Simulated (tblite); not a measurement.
Run report: C₄H₁₀Si₂, geometry relaxation

System: C₄H₁₀Si₂, SMILES C[SiH2]CC#C[SiH3].
Method: GFN2-xTB geometry optimisation, gas phase (tblite 0.8.0).

It belongs to a series of runs on one base structure; here: C replaced by Si.

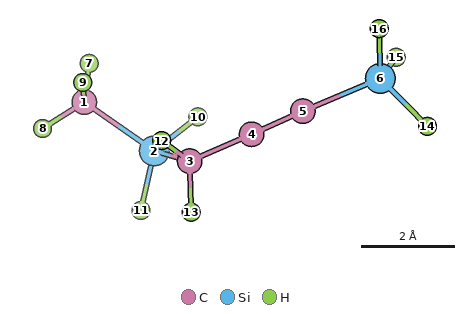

Fig. 1: The starting structure (ball-and-stick view, seen at a tilt; atoms are numbered from 1 in the order of the input).

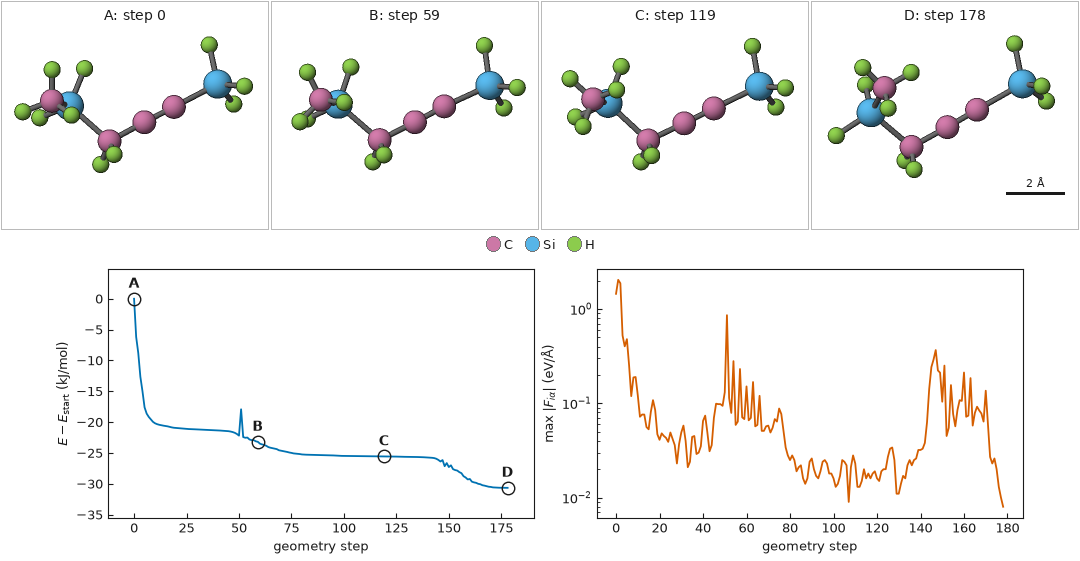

Fig. 2: Frames of the relaxation (ball-and-stick view, seen at a tilt) above the curves, on which the letters mark them (steps are counted from 0).

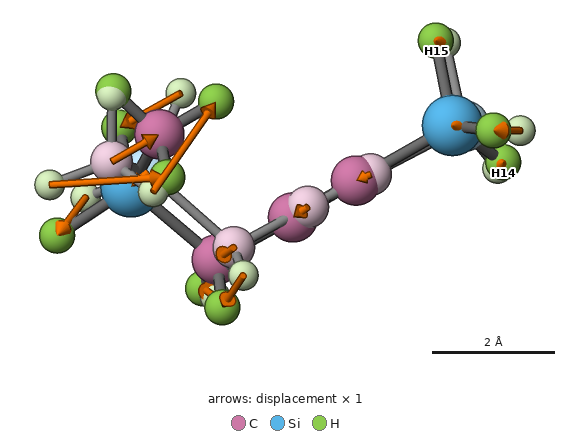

Fig. 3: Start (faint) and end (solid) with the displacements as orange arrows, at true length (ball-and-stick view, seen at a tilt). The two geometries are laid on each other by the best rigid fit. The atom that moves furthest after the best rigid fit is H9 (2.07 Å). By element the largest moves are H 2.07 Å, C 0.93 Å, Si 0.57 Å. Among the contacts that change: Si2–C3 1.875 → 1.919 Å, C1–Si2 1.859 → 1.895 Å, Si6–H14 1.500 → 1.467 Å, C1–H7 1.116 → 1.086 Å. Among the angles that change: Si2–C1–H7 106.0° → 111.4°, Si2–C3–H13 105.4° → 110.0°, H8–C1–H9 111.8° → 107.5°. The energy falls by 30.6 kJ/mol in 178 geometry steps. The largest force component goes from 1.4 to 0.008 eV/Å. (Atoms are counted from 1 in the order of the input.)

The input and output of the run follow.

## The input
```
{"job": {"kind": "relax", "xc": "GFN2-xTB", "basis": "xTB"}, "charge": 0, "multiplicity": 1}
C     -2.963200     0.086800     0.458200
Si    -1.619800    -0.048000    -0.820400
C     -0.337700    -1.243500    -0.155800
C      0.932400    -0.531700    -0.009600
C      1.995400     0.041800     0.147900
Si     3.592800     0.898600     0.333100
H     -3.092600     1.177700     0.653500
H     -3.901700    -0.328600     0.078600
H     -2.651500    -0.398100     1.399600
H     -1.000600     1.278000    -0.963200
H     -2.114300    -0.488700    -2.119000
H     -0.632600    -1.710600     0.806400
H     -0.267200    -2.059300    -0.919700
H      4.660300     0.229100    -0.480800
H      3.474900     2.266400    -0.189700
H      3.918000     0.839000     1.769600
```

The first line tells a small driver script what to run in tblite; the rest is the geometry in Å.

Command:
```bash
OMP_NUM_THREADS=1 python <driver script> task.json out
```

## Output
```
step      E/eV     max force
  0    -463.58480    1.679
  1    -463.64894    2.648
  2    -463.67592    1.968
  3    -463.71579    0.553
  4    -463.74000    0.433
  5    -463.76720    0.596
  6    -463.77773    0.307
  7    -463.78330    0.145
  8    -463.78747    0.250
  9    -463.79157    0.262
 10    -463.79403    0.134
 11    -463.79551    0.074
 12    -463.79654    0.093
 13    -463.79736    0.095
 14    -463.79800    0.061
 15    -463.79853    0.062
 16    -463.79917    0.089
 17    -463.80003    0.120
 18    -463.80092    0.093
 19    -463.80153    0.049
 20    -463.80186    0.041
 21    -463.80212    0.050
 22    -463.80243    0.052
 23    -463.80276    0.044
 24    -463.80309    0.041
 25    -463.80339    0.065
 26    -463.80368    0.057
 27    -463.80388    0.044
 28    -463.80402    0.024
 29    -463.80413    0.038
 30    -463.80429    0.051
 31    -463.80450    0.064
 32    -463.80471    0.051
 33    -463.80486    0.026
 34    -463.80497    0.028
 35    -463.80509    0.046
 36    -463.80523    0.051
 37    -463.80537    0.036
 38    -463.80549    0.031
 39    -463.80565    0.041
 40    -463.80589    0.073
 41    -463.80621    0.087
 42    -463.80649    0.064
 43    -463.80670    0.038
 44    -463.80693    0.044
 45    -463.80728    0.080
 46    -463.80788    0.122
 47    -463.80876    0.139
 48    -463.81004    0.118
 49    -463.81198    0.122
 50    -463.81473    0.175
 51    -463.77043    0.983
 52    -463.81715    0.126
 53    -463.81833    0.093
 54    -463.81797    0.379
 55    -463.82124    0.065
 56    -463.82226    0.069
 57    -463.82225    0.305
 58    -463.82427    0.099
 59    -463.82517    0.091
 60    -463.82832    0.181
 61    -463.82950    0.076
 62    -463.83041    0.079
 63    -463.83183    0.207
 64    -463.83403    0.069
 65    -463.83508    0.063
 66    -463.83589    0.135
 67    -463.83678    0.060
 68    -463.83739    0.061
 69    -463.83931    0.086
 70    -463.84002    0.072
 71    -463.84082    0.068
 72    -463.84144    0.069
 73    -463.84219    0.085
 74    -463.84311    0.084
 75    -463.84375    0.099
 76    -463.84460    0.084
 77    -463.84498    0.069
 78    -463.84532    0.045
 79    -463.84571    0.037
 80    -463.84634    0.029
 81    -463.84664    0.031
 82    -463.84677    0.026
 83    -463.84688    0.020
 84    -463.84699    0.022
 85    -463.84709    0.022
 86    -463.84716    0.017
 87    -463.84721    0.016
 88    -463.84728    0.021
 89    -463.84738    0.030
 90    -463.84753    0.029
 91    -463.84768    0.024
 92    -463.84777    0.023
 93    -463.84783    0.022
 94    -463.84790    0.021
 95    -463.84802    0.024
 96    -463.84824    0.031
 97    -463.84850    0.032
 98    -463.84869    0.024
 99    -463.84878    0.024
100    -463.84882    0.021
101    -463.84887    0.018
102    -463.84894    0.016
103    -463.84903    0.019
104    -463.84909    0.026
105    -463.84911    0.029
106    -463.84912    0.023
107    -463.84914    0.010
108    -463.84917    0.024
109    -463.84920    0.032
110    -463.84924    0.026
111    -463.84927    0.013
112    -463.84929    0.013
113    -463.84932    0.020
114    -463.84935    0.026
115    -463.84940    0.020
116    -463.84946    0.023
117    -463.84951    0.019
118    -463.84955    0.021
119    -463.84960    0.021
120    -463.84967    0.017
121    -463.84972    0.016
122    -463.84977    0.019
123    -463.84981    0.020
124    -463.84987    0.021
125    -463.84997    0.032
126    -463.85010    0.035
127    -463.85022    0.036
128    -463.85030    0.026
129    -463.85035    0.013
130    -463.85038    0.015
131    -463.85042    0.019
132    -463.85046    0.024
133    -463.85052    0.023
134    -463.85060    0.023
135    -463.85068    0.027
136    -463.85078    0.026
137    -463.85090    0.029
138    -463.85107    0.033
139    -463.85129    0.034
140    -463.85152    0.036
141    -463.85172    0.041
142    -463.85198    0.047
143    -463.85247    0.063
144    -463.85356    0.143
145    -463.85552    0.246
146    -463.85820    0.297
147    -463.85578    0.385
148    -463.86610    0.288
149    -463.86085    0.232
150    -463.86754    0.121
151    -463.86462    0.390
152    -463.87108    0.056
153    -463.87259    0.075
154    -463.87342    0.221
155    -463.87608    0.092
156    -463.87781    0.062
157    -463.88291    0.106
158    -463.88506    0.159
159    -463.88836    0.115
160    -463.88756    0.284
161    -463.89214    0.094
162    -463.89329    0.087
163    -463.89404    0.226
164    -463.89570    0.079
165    -463.89638    0.106
166    -463.89808    0.114
167    -463.89876    0.112
168    -463.89964    0.083
169    -463.90059    0.071
170    -463.90094    0.141
171    -463.90168    0.086
172    -463.90192    0.037
173    -463.90212    0.025
174    -463.90227    0.033
175    -463.90235    0.020
176    -463.90240    0.020
177    -463.90243    0.013
178    -463.90244    0.010
```

## Trajectory as extended XYZ (Å, eV, eV/Å), 7 of the 179 frames kept, from step=0 to step=178
```
16
Properties=species:S:1:pos:R:3:forces:R:3 step=0 energy=-463.58480
C    -2.9632    0.0868    0.4582   -0.4670   0.7150   0.6670
Si   -1.6198   -0.0480   -0.8204    0.1370   0.7400  -0.5800
C    -0.3377   -1.2435   -0.1558    0.8950  -0.7130  -0.0920
C     0.9324   -0.5317   -0.0096    0.5180  -0.2650   0.1570
C     1.9954    0.0418    0.1479   -1.4490  -0.7930  -0.3030
Si    3.5928    0.8986    0.3331    0.7140   0.0080  -0.1720
H    -3.0926    1.1777    0.6535   -0.2690  -0.9540   0.0730
H    -3.9017   -0.3286    0.0786    0.1980   0.1690   0.4740
H    -2.6515   -0.3981    1.3996   -0.5120   0.2580  -0.4310
H    -1.0006    1.2780   -0.9632    0.0130  -0.0260  -0.1310
H    -2.1143   -0.4887   -2.1190   -0.0740  -0.0800  -0.1790
H    -0.6326   -1.7106    0.8064    0.2610   0.2630  -0.4820
H    -0.2672   -2.0593   -0.9197    0.3910   0.4400   0.7040
H     4.6603    0.2291   -0.4808   -0.3750   0.1320   0.3180
H     3.4749    2.2664   -0.1897   -0.0270   0.0090   0.1270
H     3.9180    0.8390    1.7696    0.0480   0.0970  -0.1510
16
Properties=species:S:1:pos:R:3:forces:R:3 step=30 energy=-463.80429
C    -3.0114    0.1282    0.4749    0.0010   0.0130   0.0070
Si   -1.6212   -0.0031   -0.8179    0.0100   0.0050  -0.0490
C    -0.2862   -1.2466   -0.2013   -0.0020  -0.0060  -0.0050
C     0.9896   -0.6005   -0.0227   -0.0490  -0.0110   0.0060
C     2.0367   -0.0213    0.1298    0.0090  -0.0020  -0.0080
Si    3.6249    0.8805    0.3369   -0.0010   0.0130   0.0060
H    -3.2463    1.1668    0.6874   -0.0080  -0.0060   0.0030
H    -3.9247   -0.3406    0.1211    0.0000  -0.0140   0.0060
H    -2.7438   -0.3449    1.4156   -0.0040   0.0170   0.0170
H    -0.9917    1.3019   -1.0473   -0.0190  -0.0160   0.0080
H    -2.1717   -0.5082   -2.0857    0.0140   0.0040   0.0060
H    -0.5898   -1.6940    0.7484    0.0080  -0.0010   0.0030
H    -0.1723   -2.0618   -0.9194    0.0170   0.0150  -0.0020
H     4.6665    0.2086   -0.4452    0.0160  -0.0140  -0.0110
H     3.4449    2.2553   -0.1438    0.0070   0.0040   0.0040
H     3.9888    0.8886    1.7577    0.0010  -0.0020   0.0070
16
Properties=species:S:1:pos:R:3:forces:R:3 step=59 energy=-463.82517
C    -3.0249    0.1228    0.5024    0.0150  -0.0120   0.0020
Si   -1.6692    0.0078   -0.8269    0.0050  -0.0060   0.0220
C    -0.2803   -1.2012   -0.2662    0.0030  -0.0060   0.0130
C     0.9735   -0.5285   -0.0433    0.0120   0.0460   0.0040
C     2.0094    0.0617    0.1425    0.0160  -0.0040  -0.0140
Si    3.6536    0.8512    0.3782    0.0240  -0.0240  -0.0040
H    -3.5533    1.0708    0.4351    0.0080  -0.0680  -0.0200
H    -3.7599   -0.6708    0.3807    0.0500   0.0470   0.0600
H    -2.6147    0.0508    1.5078   -0.0310  -0.0030  -0.0430
H    -1.0921    1.3292   -1.0790    0.0220   0.0320  -0.0050
H    -2.2324   -0.5338   -2.0707   -0.0440   0.0160  -0.0340
H    -0.5581   -1.7226    0.6525   -0.0530  -0.0040   0.0070
H    -0.1264   -1.9606   -1.0359    0.0000  -0.0170   0.0000
H     4.6320    0.0909   -0.4071    0.0250   0.0070  -0.0100
H     3.6232    2.2446   -0.0810   -0.0390  -0.0150   0.0070
H     4.0121    0.7967    1.7993   -0.0130   0.0130   0.0160
16
Properties=species:S:1:pos:R:3:forces:R:3 step=89 energy=-463.84738
C    -2.9804    0.1154    0.5268   -0.0020   0.0060  -0.0050
Si   -1.6874    0.0526   -0.8623    0.0080  -0.0110   0.0040
C    -0.3011   -1.1675   -0.3217    0.0010  -0.0020   0.0090
C     0.9615   -0.5189   -0.0754    0.0180   0.0140  -0.0140
C     2.0180    0.0298    0.1234   -0.0240  -0.0180  -0.0040
Si    3.6602    0.8056    0.4122   -0.0130  -0.0200  -0.0030
H    -3.7929    0.7898    0.2750    0.0040   0.0080  -0.0010
H    -3.4152   -0.8640    0.7083   -0.0060  -0.0090   0.0040
H    -2.5444    0.4594    1.4611    0.0020   0.0070  -0.0050
H    -1.1309    1.3836   -1.1154    0.0110   0.0060   0.0040
H    -2.2976   -0.4717   -2.0933   -0.0120   0.0060   0.0040
H    -0.6040   -1.6909    0.5890    0.0050  -0.0170  -0.0090
H    -0.1521   -1.9224   -1.0975    0.0040   0.0000   0.0110
H     4.6683    0.0646   -0.3537    0.0090   0.0030  -0.0020
H     3.6173    2.2020   -0.0316   -0.0050   0.0230  -0.0060
H     3.9730    0.7415    1.8436   -0.0020   0.0030   0.0130
16
Properties=species:S:1:pos:R:3:forces:R:3 step=119 energy=-463.84960
C    -2.9556    0.1431    0.5347   -0.0030   0.0110   0.0000
Si   -1.6640    0.0437   -0.8526   -0.0050  -0.0040   0.0010
C    -0.3034   -1.2138   -0.3333    0.0080  -0.0010   0.0000
C     0.9610   -0.5704   -0.0832    0.0190   0.0070  -0.0060
C     2.0132   -0.0118    0.1098   -0.0160  -0.0120   0.0030
Si    3.6257    0.8192    0.4103   -0.0050   0.0060   0.0060
H    -3.7511    0.8360    0.2760    0.0090  -0.0150   0.0020
H    -3.4119   -0.8253    0.7233   -0.0100   0.0070   0.0010
H    -2.5139    0.4854    1.4664    0.0100   0.0050   0.0120
H    -1.0626    1.3574   -1.0969   -0.0050  -0.0010  -0.0040
H    -2.3011   -0.4535   -2.0803   -0.0060   0.0000  -0.0170
H    -0.6088   -1.7515    0.5680    0.0050  -0.0010  -0.0070
H    -0.1617   -1.9557   -1.1227   -0.0020   0.0010   0.0060
H     4.6746    0.1224   -0.3420   -0.0020  -0.0040  -0.0030
H     3.5318    2.2142   -0.0352   -0.0010  -0.0010   0.0000
H     3.9202    0.7694    1.8465    0.0050   0.0020   0.0060
16
Properties=species:S:1:pos:R:3:forces:R:3 step=148 energy=-463.86610
C    -2.6838    0.3210    0.6559    0.0860  -0.0830   0.2230
Si   -1.7397   -0.0973   -0.9428   -0.0780   0.0490  -0.0260
C    -0.2926   -1.3168   -0.5817   -0.0800   0.1000  -0.0640
C     0.9063   -0.6343   -0.1670   -0.0050   0.0190  -0.0610
C     1.9101   -0.0423    0.1464   -0.0110   0.0030   0.0290
Si    3.4560    0.8493    0.5902    0.0310  -0.0210  -0.0200
H    -3.5110    0.9958    0.4549    0.0150  -0.0230  -0.0380
H    -3.1028   -0.5770    1.1209    0.1010   0.1890  -0.0910
H    -2.0456    0.8096    1.4003   -0.1000  -0.1600  -0.2180
H    -1.1952    1.1308   -1.5477   -0.0450  -0.1160   0.0360
H    -2.6518   -0.7687   -1.9012    0.1250   0.0830   0.1530
H    -0.5714   -2.0373    0.1894   -0.0440  -0.0320  -0.0170
H    -0.0802   -1.8711   -1.5004    0.0430  -0.0260   0.0780
H     4.5793    0.2350   -0.1238    0.0260  -0.0490   0.0060
H     3.3382    2.2436    0.1560   -0.0350   0.0570   0.0340
H     3.6766    0.7684    2.0391   -0.0280   0.0080  -0.0230
16
Properties=species:S:1:pos:R:3:forces:R:3 step=178 energy=-463.90244
C    -2.2008    0.5130    0.7071   -0.0040   0.0060  -0.0050
Si   -1.8597   -0.2474   -0.9949   -0.0040  -0.0050  -0.0060
C    -0.3297   -1.3966   -0.8550   -0.0040   0.0040   0.0030
C     0.8120   -0.6856   -0.3398   -0.0040  -0.0070  -0.0040
C     1.7477   -0.0640    0.1014    0.0060   0.0040   0.0040
Si    3.1830    0.8662    0.7777   -0.0040   0.0030  -0.0020
H    -3.0451    1.1950    0.6737    0.0010   0.0010  -0.0030
H    -2.4232   -0.2487    1.4494   -0.0030  -0.0080   0.0040
H    -1.3362    1.0696    1.0583    0.0060   0.0050   0.0060
H    -1.5859    0.7989   -1.9863    0.0030   0.0010   0.0000
H    -2.9916   -1.0731   -1.4417    0.0040   0.0000   0.0050
H    -0.5530   -2.2366   -0.1923    0.0070   0.0030  -0.0030
H    -0.0827   -1.8107   -1.8349    0.0030   0.0030   0.0040
H     4.4215    0.3410    0.1938    0.0010  -0.0060  -0.0030
H     3.0311    2.2857    0.4365   -0.0050  -0.0030   0.0000
H     3.2050    0.7022    2.2357   -0.0030  -0.0010  -0.0010
```

## Key numbers

- outcome: converged
- total energy: −463.9024 eV
- hardware: 1 CPU thread, shared host
- wall time: 1.1 s
- peak memory: 0.18 GiB

Hardware used: one thread of Arm Neoverse V1. The machine was shared with other jobs.
